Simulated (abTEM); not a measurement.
# Ni along [110]: contrast against defocus

Ni (space group Fm3̄m, No. 225); a = 3.511 Å. Simulated picture (abTEM, multislice) for a parallel beam of 100 keV electrons through 15 Å of crystal, with a spherical aberration of −15 µm and a 35 mrad aperture. Underfocus counts as positive. On the right, the intensity at the marked columns in five pictures at separate settings of the focus.

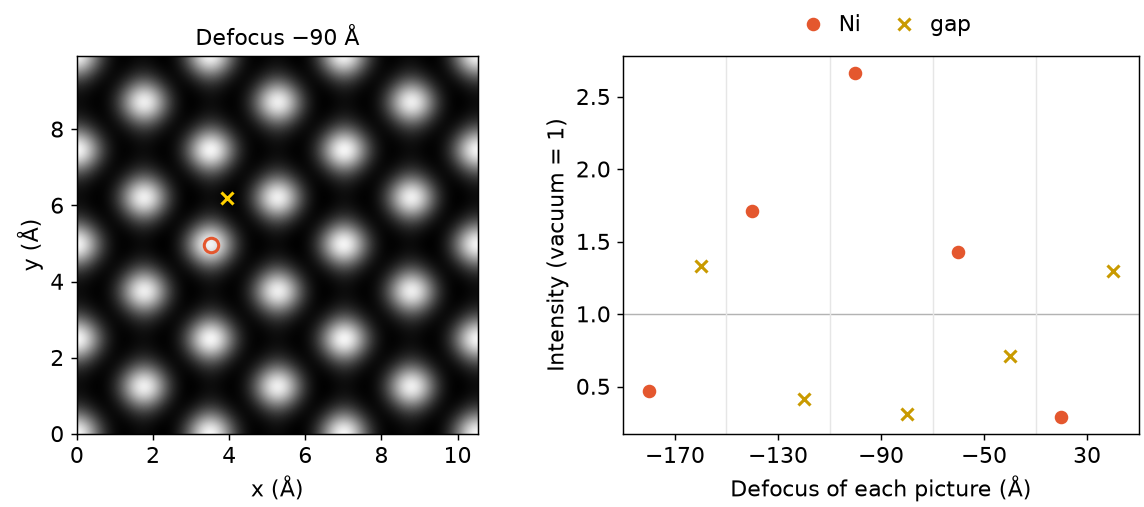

The Ni column is dark at a defocus of 30 Å (0.29 of the vacuum level) and bright at −90 Å (2.66). Whether atoms look dark or bright is a matter of focus, which is why such pictures are read beside a simulation. In the picture shown, the darkest of these places is the gap between the columns (0.31) and the brightest the Ni column (2.66).

Measured cost: 6.8 s on 1 thread of Arm Neoverse N1, shared host (abTEM, HRTEM image, Ni).
